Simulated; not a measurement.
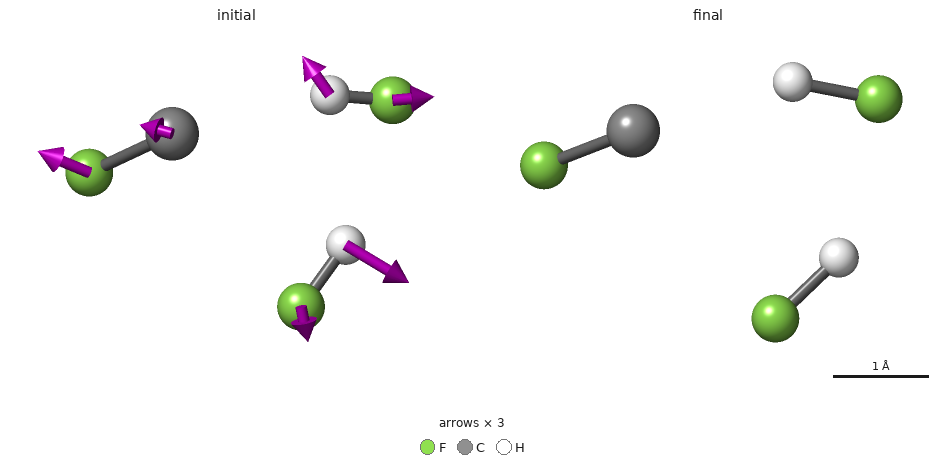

The structure of CH2F3 (multiplicity 2) (started from a transition state, displaced along its imaginary mode) before (left) and after (right) a relaxation, at one scale. The purple arrows give the displacements, magnified 3 times.

Style: ball-and-stick. Shown face on.

Computed with an electronic-structure code, UKS PBE0-D4/def2-TZVP. Set-up: force threshold 0.005 eV/Å; at most 200 steps.

**What changed between the two?**

Over 8 accepted moves (9 points after the start) the energy falls by 3.556 eV. Largest force component: 23 eV/Å at the start, 0.0043 eV/Å at the end. The line search rejected the trial step at point 3 of the run, counted from 0. The largest move after the best rigid fit is that of an H atom, 0.26 Å. Largest moves by element: H 0.26 Å, F 0.21 Å, C 0.13 Å. Some distances before and after: F–H 0.703 → 0.955 Å, F–H 0.827 → 0.938 Å, C–F 1.281 → 1.254 Å.

Cost: the PBE0-D4/def2-TZVP run behind this (6 atoms in its input) took 22 s (wall time) on 4 threads of Arm Neoverse V1. The command was `dft run in.yaml --threads 4 --pin off --events-out ev --progress --plain --max-ram 9574MiB`. The host was shared, and the program was a development build.
